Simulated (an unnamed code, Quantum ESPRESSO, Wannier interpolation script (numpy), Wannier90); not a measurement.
# Berry curvature and Hall response of free-standing triangular Co monolayer, spacing 3.0 A, part 2 of 2

How large a transverse current does the Berry curvature of free-standing triangular Co monolayer, spacing 3.0 A drive, and how does it follow the filling?

unnamed code; PBE, plane waves, spinors with spin–orbit coupling; Wannier interpolation.

So far. Step 2 (The state with spin–orbit coupling): The run ends ferromagnetic, in the typed pattern.

## (4) Interpolation on dense meshes

Level of this step: Wannier interpolation of PBE plane-wave DFT on spinors with spin-orbit coupling, norm-conserving fully relativistic potentials; rigid bands, intrinsic parts; majority spin along the axis (Wannier interpolation script (numpy)).

The Berry curvature peaks sharply where spin–orbit coupling splits states near the Fermi energy, so the sum is repeated on finer meshes, and a temperature smooths the occupation step.

A script picks the subspace from the projections, lowers the spread by a short descent, and takes spin and orbital operators from the orthonormalised projections. Pairs of states closer than 0.02 eV are damped in the spin and orbital sums (the key broadening serves the optics alone). Meshes are rounded to multiples of the Wannier mesh, and the results are averaged over the point group, which imposes its zeros and equalities. The tops of the windows are set anew from the energies on the Wannier mesh. The key l_leaves_out drops the listed p shells from the orbital operator. The cell holds 14.0 Å along the normal, vacuum included. Logs give S/cm of that cell; tables and results give the sheet's conductance, and components with a current or field along the normal have no meaning. The axis is that of the majority spin, which the programs print as a positive magnetization.

The input, berry.in:

```
seed = w
model = projections
fermi_energy = -1.75360
temperature = 300
threads = 2
electrons = 9
moments = -0.000 0.000 2.027
meshes = 65 65 1  135 135 1  200 200 1
reduce_mesh = true
outer_window = -6.28 36.02
frozen_window = -6.28 1.25
subspace_iterations = 15
spread_steps = 150
start = atomic
l_leaves_out = 2  # p shells of the metals
broadening = 0.2
plane = -0.5 -0.5 -0.0  1 0 0  0 1 0
plane_points = 61
node_window = 0.2
node_mesh = 14
tight_binding_limit = true
bands_file = bands.tsv
path = 0 0 0  0.50000002 -2.03e-08 0  0.33333334 0.3333333 0  0 0 0
check_window = 1.5
```

Run with:

```console
python berry.py berry.in
```

The program printed:

```text
Wannier interpolation of Berry-phase quantities

 bands 152, functions 18, k-points 25 (5 5 1), neighbours 8
 states in the outer window: 111 to 143; frozen: 11 to 14
 subspace: Omega_I = 13.4084 A^2 after 15 iterations; least singular value of the projections 1.84e-01; spread descent 150 steps; share on the trial orbitals 0.9633
 total spread 17.6503 A^2
   n      centre (A)                     spread (A^2)
   1   -0.2595   -0.2077    7.7658     1.5769
   2    0.1284   -0.1225    6.1602     1.5605
   3   -0.2578   -0.2073    6.2328     1.5781
   4    0.1132   -0.1103    7.8566     1.5790
   5    0.6532   -0.1229    7.0026     1.2238
   6   -0.6574   -0.0960    6.9699     1.0979
[...]
sums are averaged over 24 operations of the point group (12 with time reversal)
 Fermi level of the model for 9 electrons at 300 K: -1.7772 eV (-24 meV from the typed one)

 bands on the path within 1.5 eV of the Fermi level: miss against the run's own, r.m.s. 33.1 meV, largest 304 meV (550 levels)
 model ready after 5 s

 anomalous Hall conductivity at the Fermi level (S/cm)
   mesh            T = 0: yz          zx          xy    |  T: yz          zx          xy       seconds   points summed
   65   65    1          0.0         0.0       -79.4  |         0.0         0.0       -44.4       1.3      4225
  135  135    1          0.0         0.0       -86.7  |         0.0         0.0       -37.1       0.6      1875
  200  200    1          0.0         0.0       -88.1  |         0.0         0.0       -46.9       1.2      3850
 mesh 65 65 1: spin Hall z:xy x:yz y:zx     -55.0       0.1       7.9; orbital     550.2    -129.5     -24.4; Nernst   0.000   0.000  -0.207
 mesh 135 135 1: spin Hall z:xy x:yz y:zx     -59.7       0.1       8.3; orbital     552.3    -129.5     -24.3; Nernst   0.000   0.000   0.103
 mesh 200 200 1: spin Hall z:xy x:yz y:zx     -59.5       0.1       8.4; orbital     552.7    -129.4     -24.3; Nernst   0.000   0.000  -0.141
 without the off-diagonal position elements, mesh 135 135 1, at T:         0.0         0.0       -34.8
 largest part removed by the averaging on the shifted mesh 65 65 1 (noise of model and mesh): ahc 0, shc 2, ohc 21

 at the Fermi level, T = 300 K: states below 9.000, density of states 4.307 /eV a cell
 anomalous Nernst conductivity yz zx xy (A/(m K)):     0.000     0.000    -0.141
 plasma energies xx yy zz (eV):    3.247    3.247    0.000
 spin moment of the model (muB):    0.000    0.000    2.155
 orbital moment about the atoms (muB):   0.0000   0.0000   0.3442
 spin Hall conductivity ((hbar/e) S/cm); rows current, columns field
   x         0.0        0.0        0.0
             0.0        0.0        0.1
             0.0       -8.4        0.0
   y         0.0        0.0       -0.1
             0.0        0.0        0.0
             8.4        0.0        0.0
   z         0.0      -59.5        0.0
            59.5        0.0        0.0
             0.0        0.0        0.0
 orbital (atom-centred) Hall conductivity ((hbar/e) S/cm); rows current, columns field
   x         0.0        0.0        0.0
             0.0        0.0     -129.4
             0.0       24.3        0.0
   y         0.0        0.0      129.4
             0.0        0.0        0.0
           -24.3        0.0        0.0
   z         0.0      552.7        0.0
          -552.7        0.0        0.0
             0.0        0.0        0.0
[...]
curvature map on 61 x 61 points: largest |Omega| x y z (A^2)        0.0        0.0       14.5

 touching points of neighbouring bands within 0.2 eV: 11 found (1 s; the search isn't exhaustive)
    k (fractional)              lower band  E-EF (eV)  Chern number
  -0.0184  -0.0948   0.0000       10       0.095 line or unresolved
  -0.3567   0.3617   0.0000        9      -0.014 line or unresolved
   0.3586  -0.3598   0.0000        9      -0.014 line or unresolved
   0.4419  -0.1005   0.0000        9       0.034 line or unresolved
   0.1246  -0.0831   0.0000       10       0.093 line or unresolved
  -0.0086  -0.3552   0.0000        9      -0.014 line or unresolved
   0.4357  -0.1181   0.0000        8      -0.132 line or unresolved
  -0.3383  -0.0505   0.0000        9      -0.028 line or unresolved
   0.0870   0.3596   0.0000        9       0.168 line or unresolved
   0.0853   0.3619   0.0000        9       0.186 line or unresolved
   0.3390   0.1017   0.0000        9       0.015 line or unresolved

 done after 10 s
```

It took 11 s on 2 threads of Arm Neoverse V1, shared host; peak memory 0.39 GiB; 15 s of CPU time.

Counting electrons on the dense mesh moves the Fermi energy by -24 meV from the typed one; the mesh and smearing of the self-consistent run and the miss of the model all enter. All sums of the script use the moved value.

The model follows the run's bands within 1.5 eV of the Fermi energy to 33 meV r.m.s. and 304 meV at worst, inside the 50 and 400 meV that were set as limits.

Wannier model against the run's bands. Electronic bands along the path, in eV, zero at the Fermi level of the self-consistent run; # counts the bands kept:

```tsv
point	#6	#7	#8	#9	#10	#11	#12	#13
Γ	-1.55	-1.47	-0.12	0.02	0.04	0.12	0.19	0.90
M	-1.20	-0.87	-0.09	0.73	0.90	1.51	1.65	3.26
K	-0.59	-0.52	-0.44	-0.34	0.79	4.42	5.06	5.09
Γ	-1.55	-1.47	-0.12	0.02	0.04	0.12	0.19	0.90
```

The same for DFT:

```tsv
point	#6	#7	#8	#9	#10	#11	#12	#13
Γ	-1.55	-1.47	-0.12	0.02	0.04	0.12	0.19	0.90
M	-1.23	-0.88	-0.07	0.74	0.87	1.51	1.51	2.83
K	-0.58	-0.51	-0.45	-0.36	0.79	4.15	4.21	4.25
Γ	-1.55	-1.47	-0.12	0.02	0.04	0.12	0.19	0.90
```

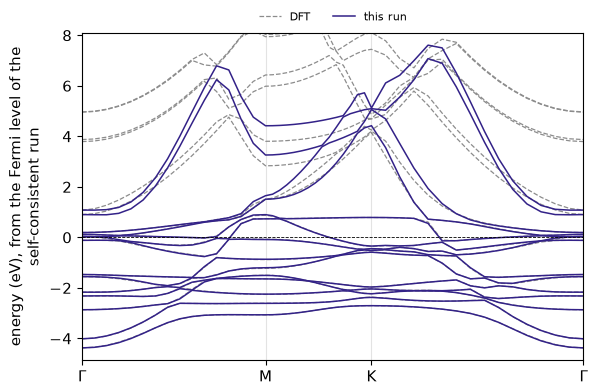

Electronic bands along the path; dashed: DFT.

On the meshes from coarse to fine the Hall conductance at 300 K reads -0.160, -0.134 and -0.169 e²/h. The last step changes it by about 21 %, so the sum is not converged.

On the meshes from coarse to fine the spin Hall component z:xy at 300 K reads -0.199, -0.216 and -0.215 (hbar/e) e²/h. The last step changes it by under 1 %, so at the Fermi energy the sum has settled for this model.

T = 300 K, mesh [200, 200, 1]. Table of anomalous Hall conductivity, xy by shift of the Fermi energy, zero at the neutral filling:

```tsv
shift of the Fermi energy (eV)	anomalous Hall conductivity, xy (e²/h)
-1.50	-0.925
-1.25	-0.246
-1.00	-0.258
-0.75	-0.257
-0.50	-2.17
-0.25	-0.167
0.00	-0.169
0.25	-0.146
0.50	-0.039
0.75	-0.246
1.00	0.617
1.25	0.185
1.50	0.096
```

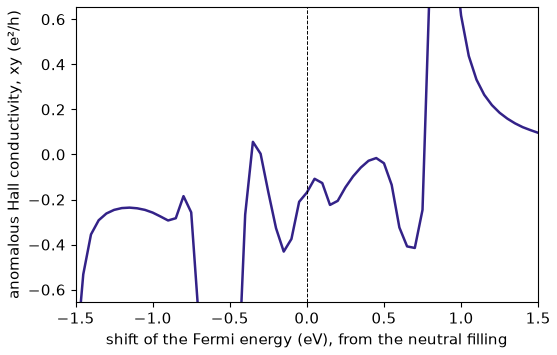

Anomalous Hall conductivity, xy against shift of the Fermi energy.

T = 300 K, mesh [200, 200, 1]. The spin Hall conductivity, z:xy by shift of the Fermi energy, zero at the neutral filling:

```tsv
shift of the Fermi energy (eV)	spin Hall conductivity, z:xy ((hbar/e) e²/h)
-1.4	0.110
-1.2	0.0330
-1.0	-0.029
-0.8	-0.238
-0.6	-0.897
-0.4	-0.065
-0.2	-0.1
0.0	-0.215
0.2	-0.073
0.4	0.016
0.6	-0.0580
0.8	0.505
1.0	0.326
1.2	0.124
1.4	0.0700
```

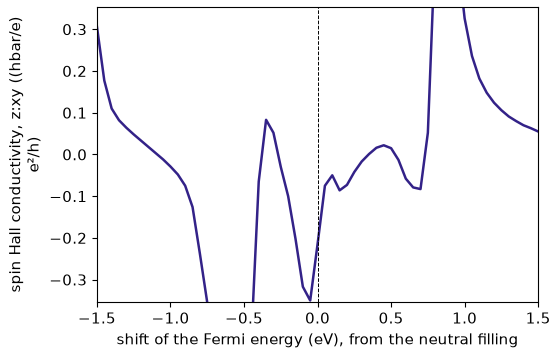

Spin Hall conductivity, z:xy against shift of the Fermi energy.

The orbital current is built from atom-centred L of d and f shells and p of p-block atoms; its size, and at times its sign, hang on that choice and on the model.

T = 300 K, mesh [200, 200, 1]. The orbital Hall conductivity, z:xy by shift of the Fermi energy, zero at the neutral filling:

```tsv
shift of the Fermi energy (eV)	orbital Hall conductivity, z:xy ((hbar/e) e²/h)
-1.4	0.390
-1.2	0.713
-1.0	1.1
-0.8	1.52
-0.6	2.23
-0.4	1.66
-0.2	1.96
0.0	2.00
0.2	0.997
0.4	0.781
0.6	0.376
0.8	0.847
1.0	-0.226
1.2	-0.0310
1.4	0.108
```

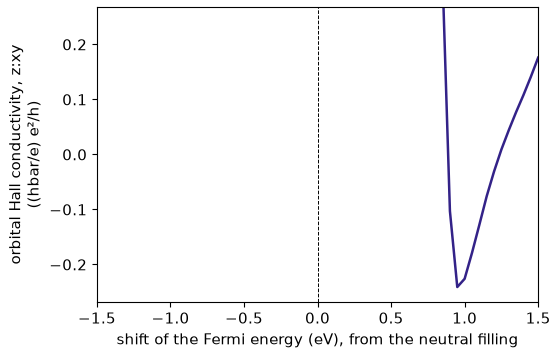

Orbital Hall conductivity, z:xy against shift of the Fermi energy.

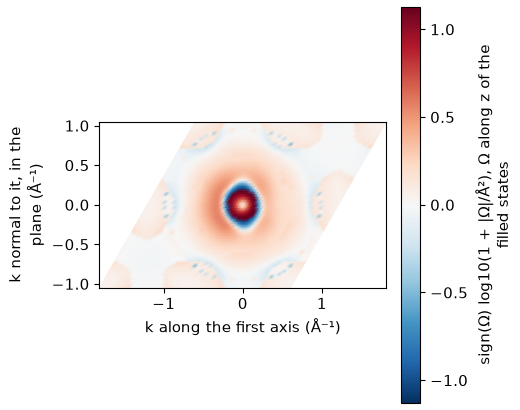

Sign(Ω) log10(1 + |Ω|/Å²), Ω along z of the filled states over k along [1.0, 0.0, 0.0] and k along [0.0, 1.0, 0.0].

## (5) The same on the program's own minimised functions

The Hall conductivity doesn't hang on the choice of functions if both span the same states, so a second set is a check.

The input, berry.in:

```
seed = w
model = tb_file
fermi_energy = -1.75360
temperature = 300
threads = 2
electrons = 9
moments = -0.000 0.000 2.027
meshes = 65 65 1  135 135 1
all_quantities = false
reduce_mesh = true
bands_file = bands.tsv
path = 0 0 0  0.50000002 -2.03e-08 0  0.33333334 0.3333333 0  0 0 0
check_window = 1.5
```

Run with:

```console
python berry.py berry.in
```

The program printed:

```text
Wannier interpolation of Berry-phase quantities

 model read from w_tb: 18 functions, 31 lattice vectors, mesh 5 5 1
 total spread 18.0552 A^2
   n      centre (A)                     spread (A^2)
   1   -0.0943   -0.4795    6.5560     1.2557
   2    0.0010    0.0026    6.1051     1.6471
   3    0.3655   -0.3220    7.4490     1.2598
   4   -0.0007   -0.0028    7.8949     1.6471
   5    0.0001    0.0000    7.0000     0.4601
   6    0.0000    0.0000    7.0001     0.5523
[...]
sums are averaged over 24 operations of the point group (12 with time reversal)
 Fermi level of the model for 9 electrons at 300 K: -1.7765 eV (-23 meV from the typed one)

 bands on the path within 1.5 eV of the Fermi level: miss against the run's own, r.m.s. 22.3 meV, largest 150 meV (553 levels)
 model ready after 0 s

 anomalous Hall conductivity at the Fermi level (S/cm)
   mesh            T = 0: yz          zx          xy    |  T: yz          zx          xy       seconds   points summed
   65   65    1          0.0         0.0       -77.1  |         0.0         0.0       -36.4       0.6      4225
  135  135    1          0.0         0.0       -47.8  |         0.0         0.0       -11.9       0.3      1875
 largest part removed by the averaging on the shifted mesh 65 65 1 (noise of model and mesh): ahc 0

 at the Fermi level, T = 300 K: states below 8.999, density of states 4.246 /eV a cell
 anomalous Nernst conductivity yz zx xy (A/(m K)):     0.000     0.000    -0.048

[...]
done after 1 s
```

Elapsed: 1.5 s, on 2 threads; peak memory 0.08 GiB.

Read from the output:

```yaml
miss_along_the_path_near_the_fermi_energy_r_m_s: 0.02232 eV
total_spread: 18.06 Å²
```

On the same mesh the Hall value goes from -0.134 to -0.0430 e²/h, a change of 68 %, on a mesh that isn't converged, so noise and choice aren't told apart. The Nernst value goes from 0.14 to -0.068 nA/K.

## (6) A variant

One choice of the model is changed to see whether the results hang on it: another start of the spread descent.

The input, berry.in:

```
seed = w
model = projections
fermi_energy = -1.75360
temperature = 300
threads = 2
electrons = 9
moments = -0.000 0.000 2.027
meshes = 65 65 1  135 135 1
reduce_mesh = true
outer_window = -6.28 36.02
frozen_window = -6.28 1.25
subspace_iterations = 15
spread_steps = 150
l_leaves_out = 2  # p shells of the metals
broadening = 0.2
start = sp3
bands_file = bands.tsv
path = 0 0 0  0.50000002 -2.03e-08 0  0.33333334 0.3333333 0  0 0 0
check_window = 1.5
```

Run with:

```console
python berry.py berry.in
```

The program printed:

```text
Wannier interpolation of Berry-phase quantities

 bands 152, functions 18, k-points 25 (5 5 1), neighbours 8
 states in the outer window: 111 to 143; frozen: 11 to 14
 subspace: Omega_I = 13.4084 A^2 after 15 iterations; least singular value of the projections 1.84e-01; spread descent 150 steps; share on the trial orbitals 0.9633
 total spread 17.3045 A^2
   n      centre (A)                     spread (A^2)
   1   -0.0840   -0.4735    6.5430     1.2077
   2   -0.1014   -0.4772    6.5011     1.2263
   3    0.4606    0.1800    6.5775     1.1826
   4    0.4797    0.1888    6.5639     1.1737
   5    0.0840    0.4735    7.4570     1.2078
   6    0.1000    0.4775    7.5012     1.2290
[...]
sums are averaged over 24 operations of the point group (12 with time reversal)
 Fermi level of the model for 9 electrons at 300 K: -1.7757 eV (-22 meV from the typed one)

 bands on the path within 1.5 eV of the Fermi level: miss against the run's own, r.m.s. 39.9 meV, largest 328 meV (550 levels)
 model ready after 5 s

 anomalous Hall conductivity at the Fermi level (S/cm)
   mesh            T = 0: yz          zx          xy    |  T: yz          zx          xy       seconds   points summed
   65   65    1          0.0         0.0       -90.2  |         0.0         0.0      -115.8       1.4      4225
  135  135    1          0.0         0.0       -99.7  |         0.0         0.0       -67.7       0.7      1875
 mesh 65 65 1: spin Hall z:xy x:yz y:zx     -59.1       0.2       8.4; orbital     541.4    -128.7     -15.2; Nernst   0.000   0.000  -0.959
 mesh 135 135 1: spin Hall z:xy x:yz y:zx     -61.9       0.2       9.3; orbital     541.6    -128.7     -15.1; Nernst   0.000   0.000  -0.555
 largest part removed by the averaging on the shifted mesh 65 65 1 (noise of model and mesh): ahc 0, shc 65, ohc 252

 at the Fermi level, T = 300 K: states below 8.998, density of states 4.358 /eV a cell
 anomalous Nernst conductivity yz zx xy (A/(m K)):     0.000     0.000    -0.555
 plasma energies xx yy zz (eV):    3.274    3.274    0.000
 spin moment of the model (muB):    0.000    0.000    2.158
 orbital moment about the atoms (muB):   0.0000   0.0000   0.3444
 spin Hall conductivity ((hbar/e) S/cm); rows current, columns field
   x         0.0        0.0        0.0
             0.0        0.0        0.2
             0.0       -9.3        0.0
   y         0.0        0.0       -0.2
             0.0        0.0        0.0
             9.3        0.0        0.0
   z         0.0      -61.9        0.0
            61.9        0.0        0.0
             0.0        0.0        0.0
 orbital (atom-centred) Hall conductivity ((hbar/e) S/cm); rows current, columns field
   x         0.0        0.0        0.0
             0.0        0.0     -128.7
             0.0       15.1        0.0
   y         0.0        0.0      128.7
             0.0        0.0        0.0
           -15.1        0.0        0.0
   z         0.0      541.6        0.0
          -541.6        0.0        0.0
             0.0        0.0        0.0
[...]
done after 7 s
```

Elapsed: 7.7 s, on 2 threads; peak memory 0.39 GiB; 9.7 s of CPU time.

Numbers from this step:

| Item | Value |
| --- | --- |
| gauge-invariant spread | 13.41 Å² |
| miss along the path near the Fermi energy, r.m.s. | 0.03988 eV |
| miss along the path near the Fermi energy, largest | 0.3280 eV |
| total spread | 17.30 Å² |

On the same mesh the Hall value goes from -0.134 to -0.245 e²/h, a change of 82 %, on a mesh that isn't converged, so noise and choice aren't told apart. The Nernst value goes from 0.14 to -0.78 nA/K.

## (7) Another try

The frozen window is ended under the Fermi energy on purpose, to show what it protects.

berry.in, as its differences from that of step 6:

```diff
@@ -10,8 +10,8 @@
 outer_window = -6.28 36.02
-frozen_window = -6.28 1.25
 subspace_iterations = 15
 spread_steps = 150
+start = atomic
 l_leaves_out = 2  # p shells of the metals
 broadening = 0.2
-start = sp3
+frozen_window = -6.28 -3.25
 bands_file = bands.tsv
```

Run with:

```console
python berry.py berry.in
```

The program printed:

```text
Wannier interpolation of Berry-phase quantities

 bands 152, functions 18, k-points 25 (5 5 1), neighbours 8
 states in the outer window: 111 to 143; frozen: 5 to 7
 subspace: Omega_I = 10.8041 A^2 after 15 iterations; least singular value of the projections 1.84e-01; spread descent 51 steps; share on the trial orbitals 0.9387
 total spread 18.2237 A^2
   n      centre (A)                     spread (A^2)
   1    0.0000    0.0000    7.0008     1.7299
   2    0.0000    0.0000    7.0009     1.7346
   3    0.0000    0.0000    6.9991     1.7866
   4    0.0000    0.0000    6.9990     1.7989
   5    0.0000    0.0000    7.0000     1.6517
   6    0.0000    0.0000    7.0000     1.6653
[...]
sums are averaged over 24 operations of the point group (12 with time reversal)
 Fermi level of the model for 9 electrons at 300 K: -1.6613 eV (+92 meV from the typed one)

 bands on the path within 1.5 eV of the Fermi level: miss against the run's own, r.m.s. 214.1 meV, largest 1044 meV (510 levels)
 model ready after 5 s

 anomalous Hall conductivity at the Fermi level (S/cm)
   mesh            T = 0: yz          zx          xy    |  T: yz          zx          xy       seconds   points summed
   65   65    1          0.0         0.0      -170.2  |         0.0         0.0      -202.2       1.4      4225
  135  135    1          0.0         0.0      -176.4  |         0.0         0.0      -201.1       0.7      1875
 mesh 65 65 1: spin Hall z:xy x:yz y:zx     -93.3       1.3       3.4; orbital     553.2     -95.0     -15.4; Nernst   0.000   0.000   0.434
 mesh 135 135 1: spin Hall z:xy x:yz y:zx     -93.2       1.3       3.4; orbital     553.5     -95.0     -15.3; Nernst   0.000   0.000   0.474
 largest part removed by the averaging on the shifted mesh 65 65 1 (noise of model and mesh): ahc 0, shc 0, ohc 0

 at the Fermi level, T = 300 K: states below 8.998, density of states 3.691 /eV a cell
 anomalous Nernst conductivity yz zx xy (A/(m K)):     0.000     0.000     0.474
 plasma energies xx yy zz (eV):    3.124    3.124    0.000
 spin moment of the model (muB):    0.000    0.000    2.069
 orbital moment about the atoms (muB):   0.0000   0.0000   0.5181
 spin Hall conductivity ((hbar/e) S/cm); rows current, columns field
   x         0.0        0.0        0.0
             0.0        0.0        1.3
             0.0       -3.4        0.0
   y         0.0        0.0       -1.3
             0.0        0.0        0.0
             3.4        0.0        0.0
   z         0.0      -93.2        0.0
            93.2        0.0        0.0
             0.0        0.0        0.0
 orbital (atom-centred) Hall conductivity ((hbar/e) S/cm); rows current, columns field
   x         0.0        0.0        0.0
             0.0        0.0      -95.0
             0.0       15.3        0.0
   y         0.0        0.0       95.0
             0.0        0.0        0.0
           -15.3        0.0        0.0
   z         0.0      553.5        0.0
          -553.5        0.0        0.0
             0.0        0.0        0.0
[...]
done after 7 s
```

Run time: 7.1 s. Hardware: 2 threads; peak memory 0.39 GiB; 9.1 s of CPU time.

Numbers from this step:

* gauge-invariant spread: 10.80 Å²
* miss along the path near the Fermi energy, r.m.s.: 0.2141 eV
* miss along the path near the Fermi energy, largest: 1.044 eV
* total spread: 18.22 Å²

The miss along the path goes from 33 to 214 meV r.m.s. This model isn't held to the run's states at the Fermi energy, so its sums don't count.

## (8) What came out

| Quantity | Value |
| --- | --- |
| state | ferromagnetic |
| anomalous Hall conductivity at 300 K, σ_xy | -0.169 e²/h |
| anomalous Nernst conductivity at 300 K | -0.20 nA/K, in doubt |
| spin Hall conductivity z:xy (spin:current,field) at 300 K | -0.215 (hbar/e) e²/h |
| Wannier functions | 18, miss along the path 33 meV r.m.s. near the Fermi energy |

What this shows: At 300 K the intrinsic Hall conductivity of the sheet is -0.169 e²/h (in doubt, see below). The spin Hall conductivity z:xy is -0.215 (hbar/e) e²/h. Within ±1.0 eV this spin Hall component is largest in size, about -1.2, with the Fermi energy shifted by -0.55 eV, and it changes sign in that range; away from zero shift the mesh wasn't checked. In doubt: the Hall value (not converged in the mesh) and the Nernst value (not converged in the mesh). A shift of the Fermi energy by ±0.1 eV moves the largest component between -0.375 and -0.108 e²/h, so doping, disorder or another functional can change it much. The curvature on the map reaches about 15 Å². In the results only the spin Hall component with the spin along the moments is given; where spin–orbit splittings are small, it also hangs on the damping of close pairs (0.02 eV here). Only the intrinsic part is computed; wherever there are carriers, scattering adds side-jump and skew parts of either sign. The typed magnetic state was kept; it was not shown to be the lowest, and a real sample may order otherwise. The atoms were not relaxed.

[Logs and program files are shortened in this print: banners, set-up blocks, solver, clock and traceback lines can be left out without a mark of their own.]

[Logs are printed without paths, hosts, clocks, repeated set-up lines and the standing remarks that a program may print on its own settings, such as how far it seeks lower states.]

[Hosts, paths, dates, database ids (printed as entryN), source tags and the programs' standing remarks are cut or masked in the printed files.]

[Where a cell is said to come from a database of computed structures, the database is the Materials Project.]

[Lattice constants of own cells that a recipe calls measured were typed without a cited source.]

[This study's Quantum ESPRESSO runs used version 7.5.]
